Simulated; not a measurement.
# Liquid aqueous KCl at 333 K: density of states

Liquid aqueous KCl at 333 K. The cell, 200 atoms, is a snapshot of molecular dynamics with a classical force field. Calculated with the PBE functional (a plane-wave cutoff of 420 eV and the Γ point alone). The curves show what each element contributes.

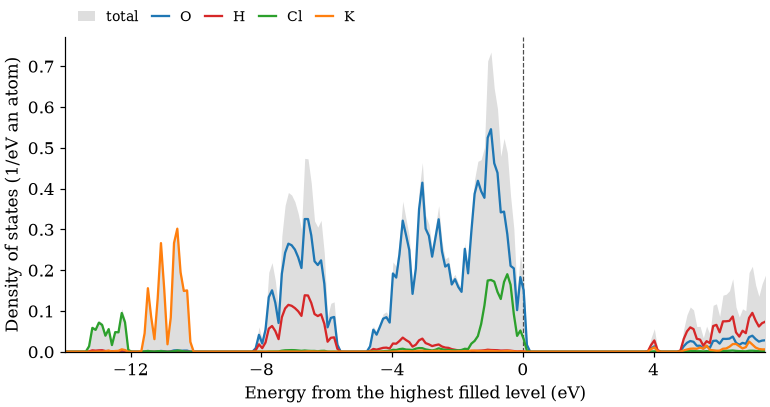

The gap between the highest filled and the lowest empty level is 4.0 eV. Only the Γ point was run; other k-points may narrow this a little. The uppermost 1.5 eV of filled states are mostly O p (about 75 %), then Cl p (25 %). In the first eV above the gap, H s has the largest share (about 50 %). Above the gap the curves fall short of the total, since atomic orbitals describe the empty states only in part. The lone peak at 4.0 eV is a single level: the Γ point catches only the bottom of that band, and more k-points would fill the empty stretch above it. Gaps from PBE are as a rule too small. This cell is one sample of the disorder; single levels at the edges of the gap, and with them its width, differ from sample to sample.

Run time: 4.5 s on 1 × NVIDIA H100 80GB HBM3 with 6 threads of AMD EPYC 7R13 (Zen 3), shared host (SCF and DOS, PBE, K7H124Cl7O62, 200 atoms, k-mesh 1×1×1, cutoff 420 eV).
